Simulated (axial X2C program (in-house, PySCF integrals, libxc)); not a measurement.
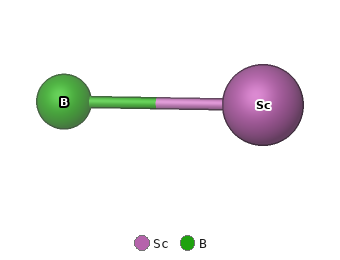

Figure 1. The molecule at the reference distance of 2.154 Å.

## Relativistic diatomic calculation, with input and output: ScB⁻

- system: ScB⁻, single determinant with M_S = 3/2 and |Λ| = 0.
- method: HF, spin-free X2C-1e, Sc dyall-acv3z, B dyall-av3z (cores contracted) (axial X2C program (in-house, PySCF integrals, libxc))

**Key numbers**

| quantity | value |
| --- | --- |
| outcome | converged |
| bond length rₑ | 2.213 Å |
| ωₑ | 551.0 cm⁻¹ |
| energy at the minimum | −787.89135 hartree |
| depth below the fragments | 1.76 eV |
| largest ⟨S²⟩ along the curve | 4.44 |
| hardware | 1 thread of Arm Neoverse V2, 24 GiB of memory available, shared host |
| wall time | 2.9 s |
| peak memory | 0.98 GiB |

**Remarks**

Hartree–Fock lacks correlation, so it usually binds too weakly. ⟨S²⟩ reaches 4.44 where a pure state of this multiplicity has 3.75, so the determinant is spin-contaminated. Caveats: 5 of the 10 points asked for were kept.

**Input file**
```
{"zs": [21, 5], "q": -1, "bas": ["dyall-acv3z", "dyall-av3z"], "levels": ["PBE0", "HF", "TPSSh"], "cc": true, "r0": 2.33, "thr": -2.0, "nmax": 90, "npts": 10, "nst": 2, "ntry": 6}
```

The line is the task of a batch: nuclear charges, charge, bases, the levels to run, a first guess of the distance and further settings. This report covers HF without spin-orbit coupling. The log is that of the reference distance 2.154 Å.

Launched within a batch (the task file carries these settings):
```bash
python <driver script> task.json out
```

**Output**
```
spin-free X2C-1e  HF
basis functions 198  fitting functions 1053  grid points 5079
iter        total energy     max residual
   1       -787.857038798     1.82e-01
   2       -787.878876902     1.26e-02
   3       -787.884769739     4.28e-02
   4       -787.887142631     1.27e-02
   5       -787.889173430     1.46e-02
   6       -787.889790673     1.20e-02
   7       -787.890320319     1.65e-03
   8       -787.890461933     2.22e-03
   9       -787.890592814     2.92e-03
  10       -787.890645939     1.29e-03
  11       -787.890671874     4.76e-04
  12       -787.890678405     4.52e-04
  13       -787.890680188     1.70e-04
  14       -787.890680655     9.43e-05
  15       -787.890680840     7.22e-05
  16       -787.890680906     4.11e-05
  17       -787.890680929     1.05e-05
  18       -787.890680934     7.61e-06
  19       -787.890680935     4.33e-06
  20       -787.890680936     7.66e-07
converged
one-electron -1132.64308122  Coulomb 361.22700748  exact exchange -42.27015369  xc functional 0.00000000  nuclear repulsion 25.79554649
correlated 15  virtual 329  natural virtual 90  E(MP2) -0.409108065  MP2 remainder -0.033398813
iter   CCSD correlation   residual
   1     -0.397161311   1.63e-01
   2     -0.408581882   8.42e-02
   3     -0.413268135   5.32e-02
   4     -0.414355196   2.99e-02
   5     -0.415318405   1.50e-02
   6     -0.415734079   7.37e-03
   7     -0.415803095   3.32e-03
   8     -0.415861852   1.70e-03
   9     -0.415838635   9.27e-04
  10     -0.415846712   5.54e-04
  11     -0.415838960   3.02e-04
  12     -0.415843844   1.58e-04
  13     -0.415844716   7.10e-05
  14     -0.415845031   3.24e-05
  15     -0.415844856   1.83e-05
  16     -0.415844539   1.08e-05
  17     -0.415844288   6.37e-06
  18     -0.415844163   3.82e-06
  19     -0.415844053   2.29e-06
  20     -0.415844047   1.34e-06
(T) -0.019944734508740725  T1 0.0715  D1 0.1428  max T2 0.124
```

**The points of the curve**

| R (Å) | E (hartree) | dipole (D; origin at the first atom, positive when the second is positive) | highest filled (eV) | lowest empty (eV) |
| --- | --- | --- | --- | --- |
| 2.025 | −787.883220 | −2.33 | −1.32 | 1.82 |
| 2.089 | −787.888123 | −2.99 | −1.45 | 1.82 |
| 2.154 | −787.890681 | −3.59 | −1.57 | 1.83 |
| 2.229 | −787.891304 | −4.24 | −1.69 | 1.83 |
| 2.305 | −787.889983 | −4.85 | −1.80 | 1.84 |

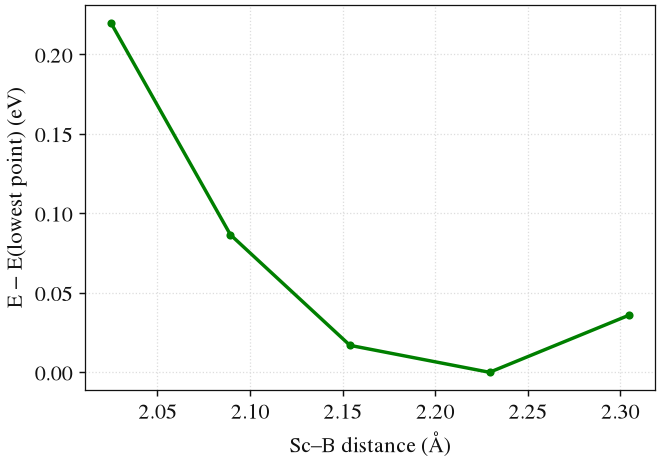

Figure 2. Energy at 5 bond lengths, for one set of occupations held fixed; the line joins the points. A polynomial of degree 3 through 5 points gives rₑ = 2.213 Å, ωₑ = 551.0 cm⁻¹ and Bₑ = 0.3892 cm⁻¹. The minimum lies 1.76 eV below Sc⁻ + B, each computed as one determinant at the same level.

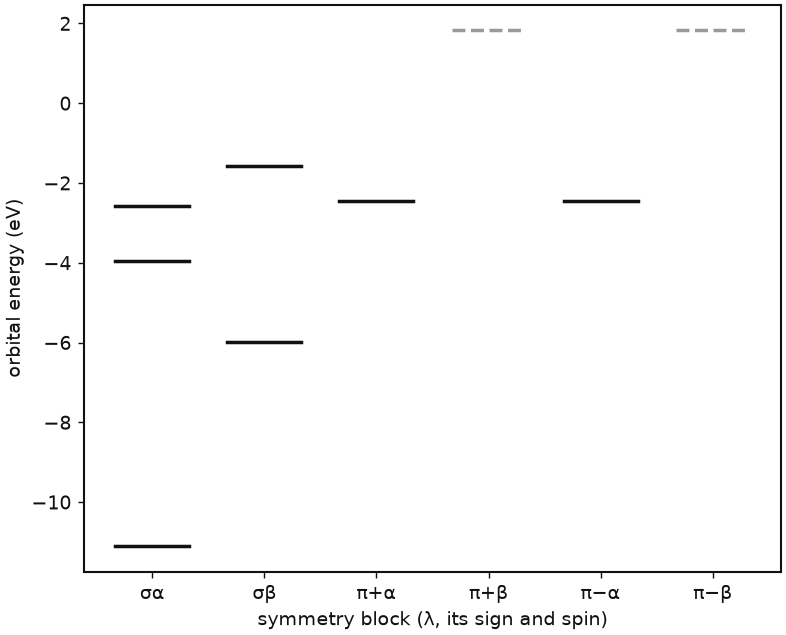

Figure 3. Orbital energies near the frontier at 2.15 Å, filled (solid) and empty (dashed); a label such as π−α means λ = −1 and α spin. The highest filled orbital (σβ; 45 % Sc p, 37 % Sc s) lies at −1.57 eV, the lowest empty one (π−β; 99 % Sc p) at 1.83 eV.
